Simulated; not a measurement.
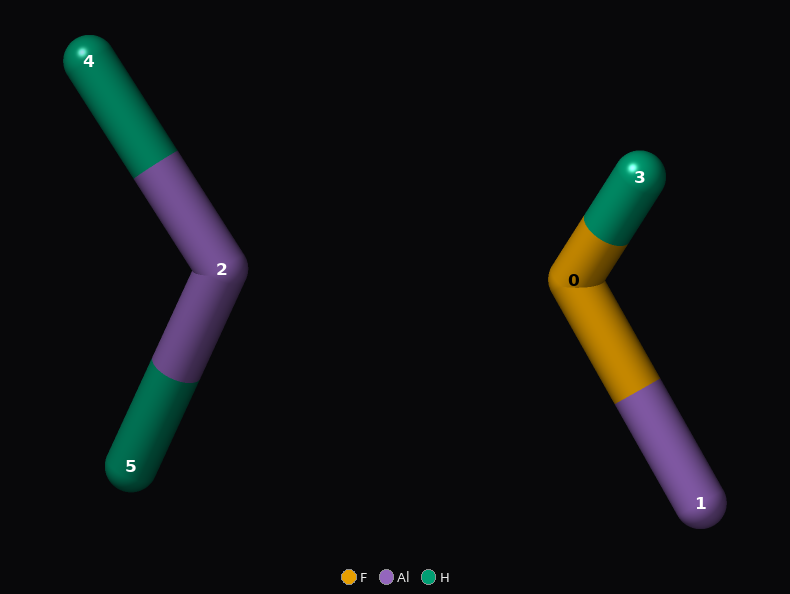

The structure as it stands in the input. Atoms are numbered from 0, in the order of the input.

Input:

```yaml
crystal:
  periodic: [false, false, false]
  atoms:
    - {symbol: F, position_ang: [-0.521637, -1.157851, -0.212548]}
    - {symbol: Al, position_ang: [-0.932396, -2.006723, 1.151419]}
    - {symbol: Al, position_ang: [0.540208, 1.195823, 0.143378]}
    - {symbol: H, position_ang: [-0.704105, -1.591479, -0.991503]}
    - {symbol: H, position_ang: [0.966684, 2.088962, -1.104693]}
    - {symbol: H, position_ang: [0.787523, 1.795127, 1.595718]}
basis:
  gaussian: {orbitals: def2-SVP}
hamiltonian: {xc: pbe, dispersion: d4}
relax: {f_tol: 0.03, max_steps: 250}
```

Command:

```sh
dft run in.yaml --threads 2 --pin off --events-out ev --progress --plain --max-ram 4352MiB
```

Output (its end):

```
708 factors; their error is unknown
mean field -15940.85669743 eV, -585.8156785297 hartree, gradient 1.1e-5 eV, S^2 0.000000; 1 other end points of the search recorded, 0 dependent functions left out
the calculation of the forces begins
reference -15940.85673805 eV, -585.8156800225 hartree; 19, 19 occupied and 46, 46 virtual orbitals, 708 factors
Total energy: -15940.95447258 eV, -585.8192717004 hartree
Atom 0 at    -0.728500    -1.612972    -1.329166 Å, force    -0.002014    -0.007085     0.002486 eV/Å
Atom 1 at    -0.544037    -1.205511     0.951063 Å, force     0.000372    -0.001219    -0.000113 eV/Å
Atom 2 at     0.583375     1.313017     0.701373 Å, force     0.000625    -0.003582    -0.004725 eV/Å
Atom 3 at    -1.082013    -2.422484    -0.956488 Å, force     0.000170     0.005101    -0.000819 eV/Å
Atom 4 at     0.925008     1.985595    -0.737221 Å, force     0.002039     0.005616     0.000301 eV/Å
Atom 5 at     0.982443     2.266215     1.952209 Å, force    -0.001191     0.001169     0.002871 eV/Å
Dipole moment:    -0.192843    -0.427464    -0.137416 e Å
```

The run behind this (6 atoms in its input) took 18 s (wall time) on 2 threads of Intel Xeon Platinum 8259CL. The host was shared, and the program was a development build.
